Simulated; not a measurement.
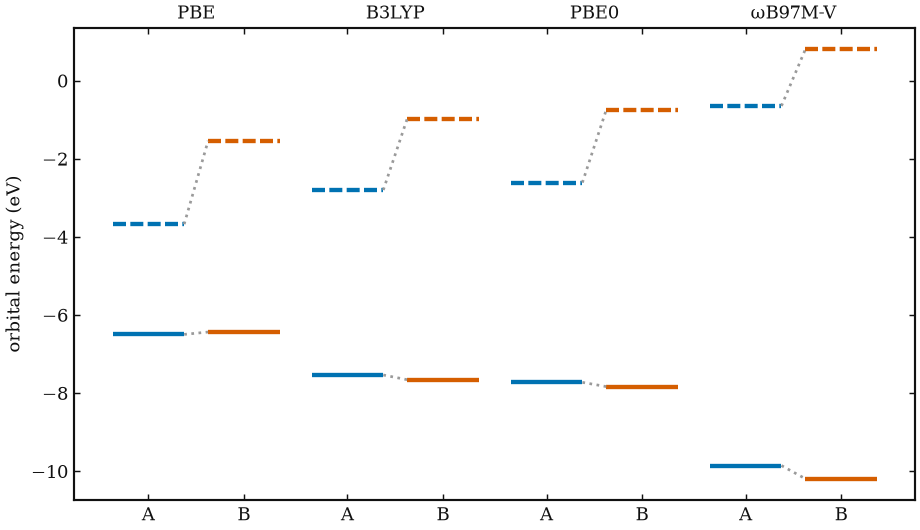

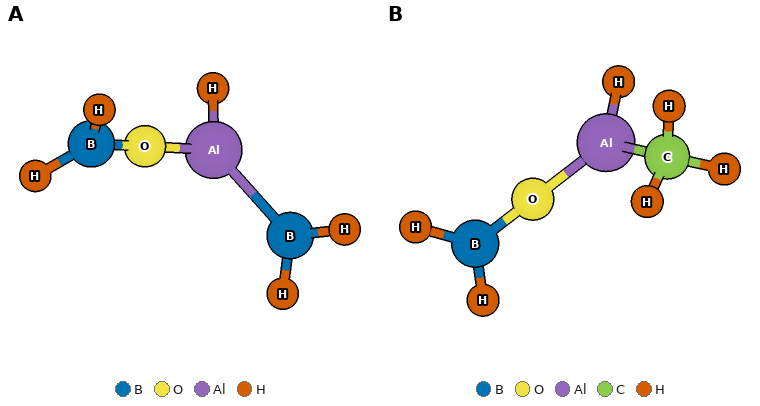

One change: A, AlB₂H₅O (SMILES B[O][AlH][BH2]), becomes B, CH₆AlBO (SMILES B[O][AlH][CH3]). BH₂ on Al is replaced by CH₃. HOMO (solid) and LUMO (dashed) computed in def2-TZVPP at PBE0-D4/def2-TZVP geometries, both minima by their frequencies, gas phase. Empty levels above zero depend strongly on the basis.

> What does the change do to HOMO and LUMO?

PBE: the HOMO rises by 0.06 eV, the LUMO rises by 2.13 eV, and the separation goes from 2.82 to 4.89 eV. B3LYP: the HOMO falls by 0.12 eV, the LUMO rises by 1.82 eV, and the separation goes from 4.74 to 6.68 eV. PBE0: the HOMO falls by 0.11 eV, the LUMO rises by 1.86 eV, and the separation goes from 5.11 to 7.09 eV. ωB97M-V: the HOMO falls by 0.34 eV, the LUMO rises by 1.45 eV, and the separation goes from 9.21 to 10.99 eV.

> Do the functionals agree on the effect?

Not on every direction; the HOMO shift lies between −0.34 and 0.06 eV and the LUMO shift between 1.45 and 2.13 eV, while the separations themselves differ by up to 6.4 eV between functionals.

Caveats: one conformer of each flexible molecule.
